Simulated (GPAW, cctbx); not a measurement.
# Cu₂O: does the functional change the density? PBE, LDA, RPBE and r²SCAN

Cu₂O in the cubic space group Pn3̄m, with a = 4.327 Å. The same cell was run with PBE, LDA, RPBE and r²SCAN in GPAW, and the bars show how far three structure factors of the conventional cell lie from those by PBE. The geometry is the one relaxed with PBE. Core electrons are frozen as in free atoms, for r²SCAN as in those by PBE.

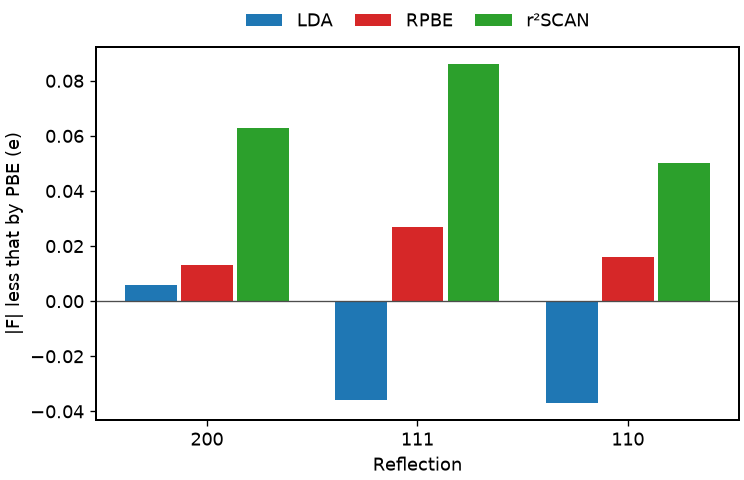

| functional | F(200) (e) | F(111) (e) | F(110) (e) |
| --- | --- | --- | --- |
| PBE | 77.904 | 93.091 | 12.829 |
| LDA | 77.910 | 93.055 | 12.792 |
| RPBE | 77.917 | 93.118 | 12.845 |
| r²SCAN | 77.967 | 93.177 | 12.879 |

The largest difference is 0.086 e, by r²SCAN on 111. For comparison, bonding itself changes |F| of 111 by −0.455 e with PBE, so the choice of functional is a small correction to it.

Values given without a source come from calculations.

Run times and hardware (Cu2O), on shared hosts:

| program | run | level | atoms | k-mesh | cutoff | hardware | runs | wall time |
| --- | --- | --- | --- | --- | --- | --- | --- | --- |
| GPAW | SCF and density | PBE | 6 | 5×5×5 | 550 eV | 8 MPI ranks of Arm Neoverse N1 | 1 | 24 s |
| cctbx | structure factors | – | – | – | – | 1 thread of Arm Neoverse N1 | 4 | 0.5 to 0.67 s each |
| GPAW | SCF and density | LDA | 6 | 5×5×5 | 550 eV | 8 MPI ranks of Arm Neoverse N1 | 1 | 14 s |
| GPAW | SCF and density | RPBE | 6 | 5×5×5 | 550 eV | 8 MPI ranks of Arm Neoverse N1 | 1 | 14 s |
| GPAW | SCF and density | r2SCAN | 6 | 5×5×5 | 550 eV | 8 MPI ranks of Arm Neoverse N1 | 1 | 2 min |

Each time is that of one step. Some steps read the files of earlier runs, which need not all be listed here.
